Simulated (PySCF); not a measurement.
# UMP2/STO-3G run of CH3O (SMILES C[O])

What is the energy change on altering one bond length of CH3O at UMP2/STO-3G? Input form: a Python script.

The results are computed with PySCF 2.14.0.

12 further runs of the same task are left out: 5 that didn't finish, 7 set aside as unsound or not needed.

**1. Starting point**

CH3O: 5 atoms, total charge 0, spin state doublet. As SMILES, `C[O]`. The shape is that of a PBE0-D4/def2-TZVP optimisation.

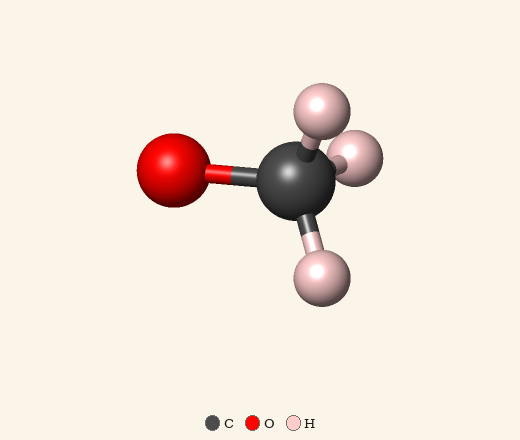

The structure, seen from a chosen angle (carbon dark grey, oxygen red, hydrogen pink).

**2. A single-point energy at UMP2/STO-3G**

input.py

```python
# C[O]
from pyscf import gto, mp

molecule = gto.Mole()
molecule.atom = '''
C     -0.000567     0.098077     0.026078
O      1.854010    -1.593606    -0.479990
H     -1.792783    -0.960359    -0.204279
H     -0.078613     1.671463    -1.329989
H      0.017952     0.784614     1.988181
'''
molecule.unit = 'bohr'
molecule.basis = 'sto-3g'
molecule.max_memory = 1860
molecule.spin = 1
molecule.verbose = 4
molecule.build()

calc0 = molecule.UHF()
calc0.conv_tol = 1e-10
calc0.kernel()
if not calc0.converged:
    calc0 = calc0.newton().run(calc0.mo_coeff, calc0.mo_occ)

pt = mp.MP2(calc0, frozen=2).run()
etot = pt.e_tot
print('E = %.10f Eh' % etot)
```

Run with:

```bash
$ OMP_NUM_THREADS=1 python input.py
```

The log of the run:

```text
PySCF version 2.14.0

[INPUT] num. atoms = 5
[INPUT] num. electrons = 17
[INPUT] charge = 0
[INPUT] spin (= nelec alpha-beta = 2S) = 1
[INPUT] symmetry False subgroup None
[INPUT] Mole.unit = bohr
[INPUT] Symbol           X                Y                Z      unit          X                Y                Z       unit  Magmom
[INPUT]  1 C     -0.000300043479   0.051900113315   0.013799883306 AA   -0.000567000000   0.098077000000   0.026078000000 Bohr   0.0
[INPUT]  2 O      0.981099840818  -0.843299978385  -0.253999769469 AA    1.854010000000  -1.593606000000  -0.479990000000 Bohr   0.0
[INPUT]  3 H     -0.948699907725  -0.508200097102  -0.108099791470 AA   -1.792783000000  -0.960359000000  -0.204279000000 Bohr   0.0
[INPUT]  4 H     -0.041600208082   0.884500128496  -0.703799869574 AA   -0.078613000000   1.671463000000  -1.329989000000 Bohr   0.0
[INPUT]  5 H      0.009499789290   0.415199848169   1.052100076384 AA    0.017952000000   0.784614000000   1.988181000000 Bohr   0.0

nuclear repulsion = 34.5434297898472
number of shells = 9
number of NR pGTOs = 39
number of NR cGTOs = 13
basis = sto-3g
ecp = {}

[... 69 lines left out ...]
converged SCF energy = -112.953217632255  <S^2> = 0.75480904  2S+1 = 2.0048033
[... 1 line left out ...]
******** <class 'pyscf.mp.ump2.UMP2'> ********
nocc = (np.int64(7), np.int64(6)), nmo = (11, 11)
frozen orbitals 2
E(UMP2) = -113.019042790984  E_corr = -0.0658251587290136
E(SCS-UMP2) = -113.027031209594  E_corr = -0.0738135773382525
E_corr(same-spin) = -0.00597301515757363
E_corr(oppo-spin) = -0.05985214357144
E = -113.0190427910 Eh
```

Wall time 0.54 s (1 thread of Arm Neoverse V2, shared host); peak memory 0.12 GiB.

**3. The distorted shape, same level**

job.py

```python
from pyscf import gto, mp

mol = gto.M(
    atom='''
C    0.049261  -0.947236   0.874934
O    1.030661  -1.842436   0.607134
H   -0.899139  -1.507336   0.753034
H   -0.041600   0.884500  -0.703800
H    0.059061  -0.583936   1.913234
''',
    verbose=3,
    basis='sto-3g',
    max_memory=1860,
    spin=1,
)

myscf = mol.UHF()
myscf.conv_tol = 1e-10
myscf.kernel()
if not myscf.converged:
    myscf = myscf.newton().run(myscf.mo_coeff, myscf.mo_occ)

pt = mp.MP2(myscf, frozen=2).run()
e_final = pt.e_tot
print('E(%s) = %.9f' % ('MP2', e_final))
```

Run with:

```bash
$ OMP_NUM_THREADS=1 python job.py
```

The log of the run:

```text
converged SCF energy = -112.742377201897  <S^2> = 0.75153598  2S+1 = 2.0015354
E(UMP2) = -112.887092959107  E_corr = -0.14471575721009
E(SCS-UMP2) = -112.894587251147  E_corr = -0.15221004925015
E(MP2) = -112.887092959
```

Run time: 0.62 s. Hardware: 1 thread of Arm Neoverse V2, shared host; peak memory 0.12 GiB.

**4. Summary of results**

Level: UMP2/STO-3G, 2 core orbitals frozen.

| quantity | value |
| --- | --- |
| first shape: total energy | -113.01904 Eh |
| first shape: dipole moment (Hartree–Fock density) | 1.27 D |
| first shape: HOMO energy (Hartree–Fock orbitals) (highest over α and β) | -9.19 eV |
| first shape: LUMO energy (Hartree–Fock orbitals) (lowest over α and β) | 9.07 eV |
| first shape: correlation energy (2 core orbitals frozen) | -65.8 mEh |
| first shape: ⟨S²⟩ of the reference determinant | 0.755 |
| distorted shape: total energy | -112.88709 Eh |
| distorted shape: dipole moment (Hartree–Fock density) | 1.29 D |
| distorted shape: HOMO energy (Hartree–Fock orbitals) (highest over α and β) | -9.78 eV |
| distorted shape: LUMO energy (Hartree–Fock orbitals) (lowest over α and β) | 4.78 eV |
| distorted shape: correlation energy (2 core orbitals frozen) | -144.7 mEh |
| distorted shape: ⟨S²⟩ of the reference determinant | 0.752 |
| energy change with the C1–H4 bond stretched from 1.100 to 2.420 Å | 3.591 eV |

With the C1–H4 bond stretched from 1.100 to 2.420 Å the energy rises by 3.59 eV (83 kcal/mol). The first shape isn't relaxed at this level, so the change isn't measured from a minimum. The minimal basis adds a large error of its own. Mulliken charges (first shape) of the mean-field density run from -0.12 on O2 to +0.08 on H3. Mulliken charges (distorted shape) of the mean-field density run from -0.12 on O2 to +0.07 on H5.
